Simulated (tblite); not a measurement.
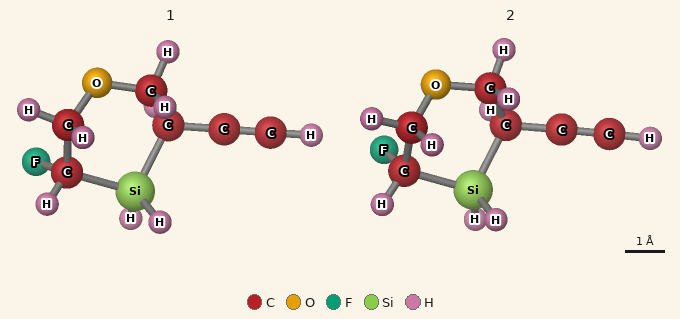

Two geometries of C6H9FOSi, drawn at one scale. One is the start of a relaxation, the other its converged end. Style: ball-and-stick. Shown at a tilt.

Method: GFN2-xTB geometry optimisation, gas phase (tblite). 

> Which one is relaxed?

Structure 1 is the relaxed one. The atom that moves furthest after the best rigid fit is the F atom (0.39 Å). By element the largest moves are F 0.39 Å, H 0.38 Å, C 0.12 Å, Si 0.10 Å, O 0.06 Å. Some distances before and after: C–C 1.238 → 1.197 Å, C–O 1.372 → 1.404 Å, C–Si 1.885 → 1.913 Å, C–Si 1.897 → 1.923 Å. Among the angles between lasting bonds that change: F–C–H 113.5° → 105.1°, C–C–Si 104.0° → 112.2°, O–C–H 112.2° → 104.9°. The energy falls by 41.4 kJ/mol in 58 geometry steps. Cost: 1.5 s on 1 thread of Intel(R) Xeon(R) Processor @ 2.50GHz (shared host).
